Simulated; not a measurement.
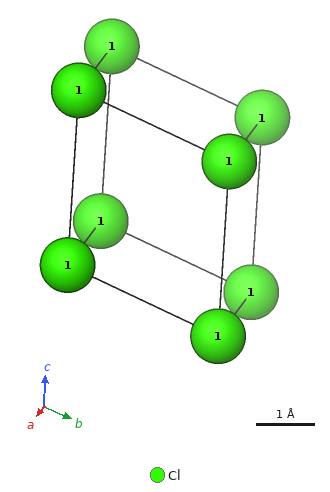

*The structure (ball-and-stick view of the cell of the calculation, seen slightly off an axis; atoms are numbered from 1 in the order of the input).*

**Single-point calculation of Cl**

The run: single-point calculation of Cl (Fmmm, 1 atom in the cell). Method and program: DFT, PBE, all-electron LAPW, scalar-relativistic, no spin polarisation.

It belongs to a series of runs on one base structure; here: xy shear strain of +2 %. Figures and captions count atoms from 1; the log counts them from 0 in places.

**The program's output**
```
LAPW: plane waves up to 6.740 Å⁻¹, error target 2.5e-4 eV per atom; small_component_spin mean_spin; Cl in spheres of 1.504 Å, 15 of its electrons in bands, Dirac shells [] (how accurate: hamiltonian.pseudopotentials.lapw.basis_error, Limitations)
Engine: dft, aarch64-unknown-linux-gnu
Pseudopotentials: kind: all_electron
Pseudopotential: Cl, LAPW, valence charge 15, lapw/all_electron/scalar/gaussian/Cl, Koelling and Harmon's equation, gaussian nucleus
Functional definition: PBE
  parameter kappa = 0.804
  parameter beta = 0.06672455060314922
  exchange = pbe_x(kappa = kappa, mu = beta*pi^2/3)
  correlation = pbe_c(beta = beta)
Crystal: 1 atoms, lattice volume = 21.386 Å³
Basis set: ecut = 173.07053752112242 eV, 111 PW (Γ), exchange–correlation at level 2
Bands: 12, of which v1, the nominal top of the filled ones, is band 8 counted from 1 (7 counted from 0)
Symmetry: 8 space group operations
Space group: Fmmm (ITA 69), of the structure as read, at distance tolerance 2.8e-5 Å
k-points: 621 of 4096
Non-local potential: Cl, projectors of the file, none
Initial density: superposition of atomic densities (chi_scale 0.1, normalization cell)
Initial wavefunctions: plane waves of lowest kinetic energy (no species holds an atomic orbital)
Functional: x = pbe(κ = 0.804, μ = 0.2195149727645171), c = pbe(β = 0.06672455060314922)
iter 1 solved again at ethr=8.94e-6 eV; its pass at ethr=1.00e-1 eV (dr2=1.34e-3 eV) is discarded
SCF iter   1: F=—  HF=-12557.176553 eV  |F-HF|=—  |Δ(HF+E_count)|=         —  Δρ=2.95e-3  dr2=1.32e-3  ethr=8.94e-6  ⟨swp⟩=3.9  Hψ=54640  notcnv=0
preconditioner: auto → Kerker (q_TF=auto, 2.572 Å⁻¹)  [metal: Δε(μ)=0.004 eV  Ē_g=17.031 eV  σ=0.050 eV  W_gap=0.02  n_scr=12 (ndim 8)  ℏωp=21.2 eV  f_vac=0.000  D(μ)=2.07/eV (n_scr^D=18)]
SCF iter   2: F=—  HF=-12557.175853 eV  |F-HF|=—  |Δ(HF+E_count)|=   7.00e-4  Δρ=1.71e-3  dr2=4.14e-4  ethr=8.83e-6  ⟨swp⟩=2.0  Hψ=22940  notcnv=0
SCF iter   3: F=—  HF=-12557.176293 eV  |F-HF|=—  |Δ(HF+E_count)|=   4.40e-4  Δρ=8.78e-4  dr2=1.12e-4  ethr=2.76e-6  ⟨swp⟩=2.0  Hψ=22944  notcnv=0
iter 4 solved again at ethr=2.32e-8 eV; its pass at ethr=7.49e-7 eV (dr2=3.48e-6 eV) is discarded
SCF iter   4: F=—  HF=-12557.176529 eV  |F-HF|=—  |Δ(HF+E_count)|=         —  Δρ=1.32e-4  dr2=3.48e-6  ethr=2.32e-8  ⟨swp⟩=2.0  Hψ=39371  notcnv=0
the basis was enlarged: its passes take 80.1 KiB over the memory plan, 1 of 1 planned eigensolver slots
SCF iter   5: F=—  HF=-12557.176544 eV  |F-HF|=—  |Δ(HF+E_count)|=   1.52e-5  Δρ=3.61e-5  dr2=2.97e-7  ethr=2.32e-8  ⟨swp⟩=3.0  Hψ=24197  notcnv=0
SCF iter   6: F=-12557.176545 eV  HF=-12557.176545 eV  |F-HF|=6.95e-8  |Δ(HF+E_count)|=   6.31e-7  Δρ=1.67e-5  dr2=6.71e-8  ethr=1.98e-9  ⟨swp⟩=3.0  Hψ=24543  notcnv=0
SCF 1 converged in 6 iterations: F = -12557.176545 eV  dr2 = 6.71e-8
SCF converged after 6 iterations
Free energy (F): -12557.176545 eV
Harris-Foulkes:  -12557.176545 eV  (|F-HF|=6.95e-8)
Internal energy: -12557.159203 eV  (E = F + TS)
E sigma→0 (E₀):  -12557.167874 eV
Entropy (-TS):   -0.017341 eV (-17.341 meV/atom)
Fermi energy:    3.819913 eV
--- Per-component energies (eV) ---
  E_band       = -1579.164830
  E_kinetic    = 12621.975415
  E_xc         = -765.121968
  E_electrostatic = -24414.012650  (all electrons and nuclei)
  E_smearing   = -0.017341  (= −TS)
  E_closure    = 0.000000  (closes the sum)
  E_atoms      = -12556.226548  (free atoms, spherical and without spin; not in F)
  Σ components = -12557.176545   (vs F -12557.176545, Δ=0.00e0)
  Basis errors (estimates in eV, not in F): energy 1.4e-4 per atom: plane waves 1.3e-4 (9.2e-5 summed), levels above the bands 2.0e-126, relativity 2.4e-9, radial functions 1.1e-5, core shells 3.0e-12; eigenvalues (radial functions only) 1.4e-4; not estimated: angular momenta, meshes, grids; target (lapw.basis_error) 2.5e-4; muffin-tin radii Cl 1.504 Å
--- Forces (eV/Å), atoms counted from 1 ---
  atom   1  Cl     0.00000000     0.00000000    -0.00000000
  max |Σ_I F_I| component: 2.71e-31 eV/Å
--- Stress (GPa, compression-positive) ---
        0.007716       1.807512      -0.000000
        1.807512       0.007716       0.000000
       -0.000000       0.000000      -0.018972
  P = ⅓ Tr σ = -0.0012 GPa (-0.012 kbar)
--- Band table (eV; the first three rows and the last of 621) ---
  k-point 0: bands = ["-241.8827", "-180.8289", "-180.8121", "-180.7943", "-11.5467", "4.4204", "4.4737", "4.5239", "13.5569", "17.3703", "17.4988", "17.6532"]
  k-point 1: bands = ["-241.8827", "-180.8289", "-180.8121", "-180.7943", "-11.4978", "4.1742", "4.4132", "4.5148", "13.7996", "17.2148", "17.4074", "17.8501"]
  k-point 2: bands = ["-241.8827", "-180.8289", "-180.8121", "-180.7943", "-11.3548", "3.5241", "4.2468", "4.4886", "14.3640", "16.8156", "17.1413", "18.4224"]
  k-point 620: bands = ["-241.8827", "-180.8289", "-180.8121", "-180.7943", "-8.8423", "1.2486", "1.3512", "1.4609", "11.5698", "11.5750", "23.6786", "23.8787"]
```

The run was set up as follows.

**The input**
```yaml
crystal:
  lattice:
    - [-1.7311643875, 1.7311643875, 1.7486508965]
    - [1.7311643875, -1.7311643875, 1.7486508965]
    - [1.7661374055, 1.7661374055, -1.7486508965]
  atoms:
    - { symbol: Cl, position: [0.0, 0.0, 0.0] }
kpoints:
  mp_grid: { grid: [16, 16, 16] }
scf:
  occupations: { method: fermi_dirac, width: 0.05 }
hamiltonian:
  xc: pbe
  pseudopotentials: { kind: all_electron, lapw: { basis_error: 0.00025 } }
output:
  forces: true
  stress: true
  eigenvalues: true
```

Command:
```bash
dft run input.yaml --threads 1 --pin off --max-ram 2048MiB --backend cpu --events-out ev --progress --plain --runs-dir out
```

**Key numbers**

- outcome: converged
- space group (tolerance 0.01 Å): Fmmm (69)
- electrons in bands (core shells apart): 15
- free energy: −12557.1765 eV
- Fermi energy: 3.820 eV
- pressure: 0.00 GPa
- largest force (length of the vector): under 0.001 eV/Å
- hardware: 1 thread of Arm Neoverse V2, 24 GiB of memory available, shared host
- wall time: 22 s
- peak memory: 0.47 GiB

The cell holds an odd number of electrons but the run has no spin polarisation, so it comes out as a metal.
